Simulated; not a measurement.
The calculation's input:

```
crystal:
  periodic: [false, false, false]
  atoms:
    - {symbol: C, position_ang: [-0.398477, 0.153421, 0.231383]}
    - {symbol: Cl, position_ang: [-1.746188, 1.342384, -0.052877]}
    - {symbol: F, position_ang: [0.968282, -2.152521, 0.344741]}
    - {symbol: Si, position_ang: [-0.604393, -1.571629, -0.117634]}
    - {symbol: H, position_ang: [0.471106, 0.691504, 0.624638]}
basis:
  gaussian: {orbitals: def2-TZVPD}
total_charge: -1
hamiltonian: {xc: {name: PBE0}}
output: {forces: true, orbitals: {seedname: orbitals}}
```

Run with:

```sh
dft run input.yaml --threads 1 --pin off --max-ram 2610MiB --events-out events.jsonl --progress --plain --runs-dir runs
```

Geometry: B3LYP-D3(BJ)/def2-SVPD.

Method: isolated molecule in a Gaussian basis; Kohn-Sham density functional theory, functional PBE0.

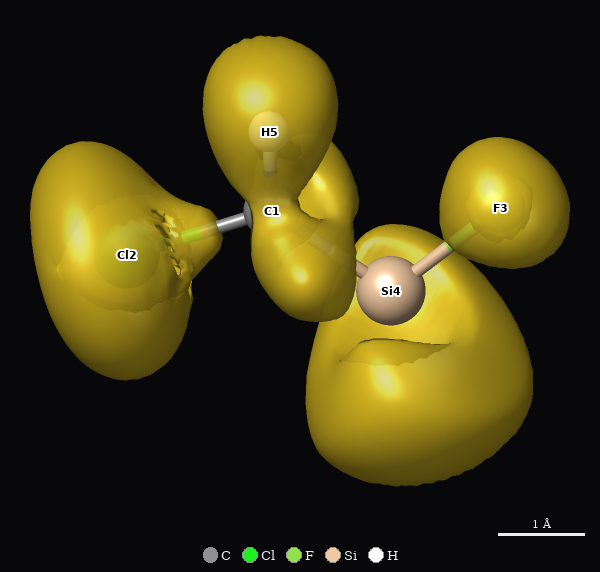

CHClFSi (SMILES F/[Si-]=C/Cl) (charge −1). Isosurface of the ELF at 0.75 (yellow), seen at a tilt. Core shells and regions of very low density are left out.

**Describe the localisation domains.**

The surface consists of one region on Cl in which the atom's valence shell and bonds are merged, one lobe on Si, pointing away from the bonds (lone pairs), one region wrapped around F (its lone pairs, merged into a ring or cap) and one joined region spread over several atoms (C, H, Si), in which their bonds and any lone pairs are merged. Along the contacts the grid gives the following. Si–F (1.74 Å): the ELF peaks at about 0.85 in the valence shell of F, 0.5 Å from its nucleus, and is about 0.55 at the midpoint. C–Si (1.77 Å): the ELF peaks at about 0.95 between the atoms (localised, covalent bonding).

Cost: the run behind this (5 atoms in its input) took 13 s of wall time on one thread of Intel Xeon at 2.5 GHz (Skylake/Cascade Lake). The host was shared with other jobs. The program was a development build.
